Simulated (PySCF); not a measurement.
The calculation's input:

```
{"job": {"kind": "nmr", "xc": "PBE0", "basis": "pcSseg-1"}, "charge": 0, "multiplicity": 1}
N     -2.713292     0.485379     2.650368
C     -2.380800     0.405082     1.554823
Si    -1.747998     0.258993    -0.191500
Si    -0.691759    -1.831501    -0.313518
Si     1.595811    -1.425206    -0.040233
Si     1.945982     0.887478    -0.110804
Si    -0.122491     1.934795    -0.421167
H     -2.994337     0.425798    -0.952985
H     -0.980723    -2.419669    -1.629170
H     -1.248689    -2.791286     0.642539
H      2.077628    -1.998067     1.221257
H      2.375111    -2.124300    -1.069588
H      2.594971     1.365632     1.114806
H      2.883432     1.258739    -1.177811
H     -0.239538     2.511990    -1.767707
H     -0.360906     3.065086     0.479279
```

Launched as:

```sh
OMP_NUM_THREADS=1 python probes_run.py task.json out
```

Geometry: GFN2-xTB.

Theory: PySCF, PBE0/pcSseg-1, SCF density, gas phase, non-relativistic.

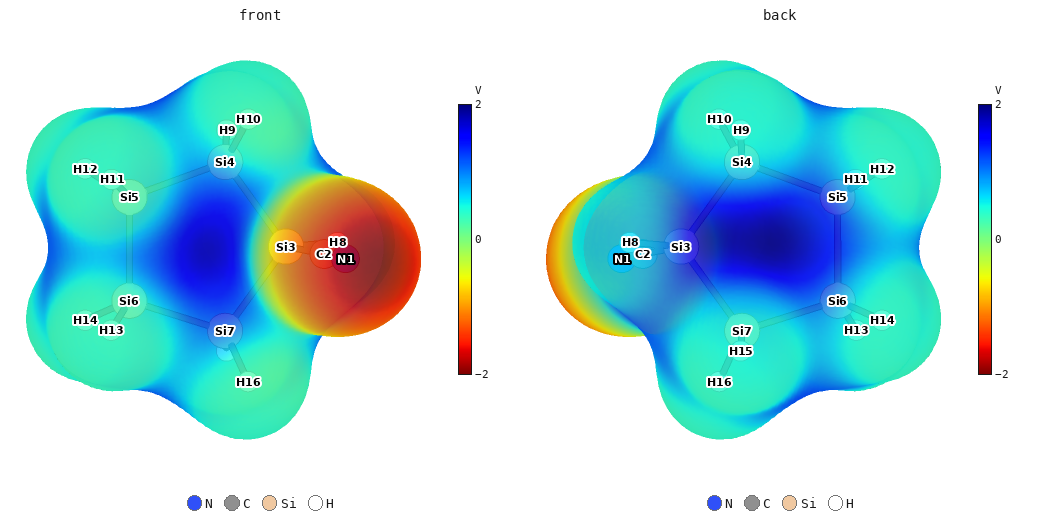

CH9NSi5 (SMILES N#C[SiH]1[SiH2][SiH2][SiH2][SiH2]1). The electrostatic potential painted on the density surface at 0.002 e/bohr³, seen from the front and from behind; the colour scale runs from red (negative) to blue (positive).

Q: Describe the electrostatic potential map.

A: The most negative region (about −1.8 V, or −42 kcal/mol for a unit charge) lies over N1, the most positive (about +1.9 V, or +44 kcal/mol for a unit charge) over the Si atoms. N1 is a likely acceptor of a hydrogen bond.

Run time: the PBE0/pcSseg-1 NMR shielding run behind this (16 atoms in its input) took 2.4 min (wall time) on one thread (processor not recorded).
